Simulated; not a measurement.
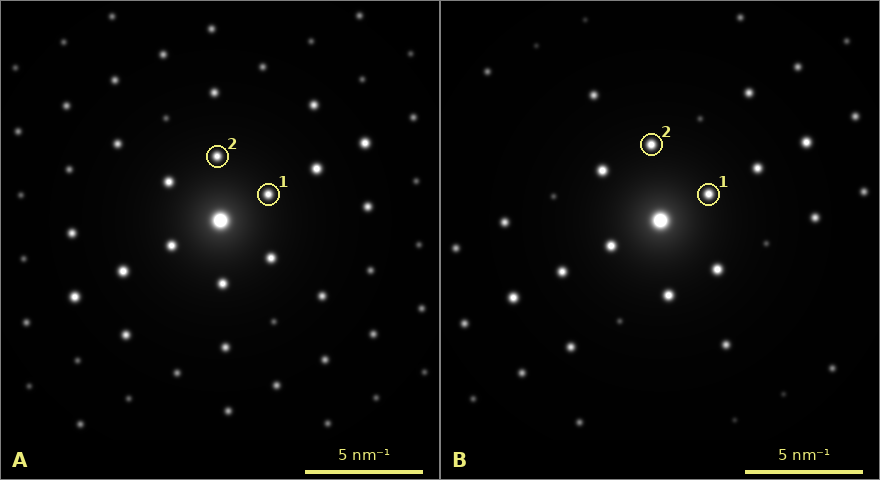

Kinematic electron diffraction patterns (300 kV, B = 0.5 Å², same scale) along [111] of the run's own cell, for the start and the end of one relaxation of Mg2Au2O7 with DFT, PAW plane waves, r2scan. k mesh 4×4×4. The start is a generated model structure, and the relaxation ends in the nearest stationary point of its symmetry, not necessarily the ground state. Spot 1 is -1 1 0 and spot 2 is -1 0 1 in both.

Start structure:

```
O Mg Au
1.0
     3.29574    4.20473    0.00000
     3.29574   -4.20473    0.00000
     1.11433    0.00000   -4.44290
O Mg Au
7 2 2
Direct
  0.00000 0.00000 0.00000
  0.38800 0.07800 0.29000
  0.92200 0.61200 0.71000
  0.61200 0.92200 0.71000
  0.07800 0.38800 0.29000
  0.40500 0.40500 0.77800
  0.59500 0.59500 0.22200
  0.30600 0.69400 0.50000
  0.69400 0.30600 0.50000
  0.21700 0.21700 0.10500
  0.78300 0.78300 0.89500
```

Which pattern belongs to the start structure, and which to the relaxed one?

Answer. B is the start: its cell gives d(1) = 4.205 Å, d(2) = 3.066 Å and an angle of 68.6°. A is the relaxed structure, with d(1) = 4.246 Å (+1.0 %), d(2) = 3.647 Å (+19.0 %) and 64.6°.

Name reflections whose intensity changes strongly on relaxation.

Answer. 0 2 -2, 1 -3 2 come into sight; 2 1 -3 goes from 0.2 to 13 % of the strongest spot; 1 1 -2 goes from 23 to 1.8 % of the strongest spot.

What did the relaxation do to the structure and the energy?

Answer. The volume changed by +23.4 % to 13.81 Å³ an atom; with the mean shift removed, the atoms moved by up to 0.37 Å relative to the cell; the space group stayed C2/m (No. 12); the free energy fell by 1900 meV an atom. Relaxed cell: a = 5.376 Å, b = 5.376 Å, c = 5.439 Å, α = 87.36°, β = 87.36°, γ = 104.33°.

The run behind this (11 atoms in its input) needed 5.8 min of wall time on 2 threads (processor not recorded). The command was `dft run input.yaml --threads 2 --pin off --max-ram 3584MiB --backend cpu --events-out ev --progress --plain --runs-dir out`. The program was a development build.
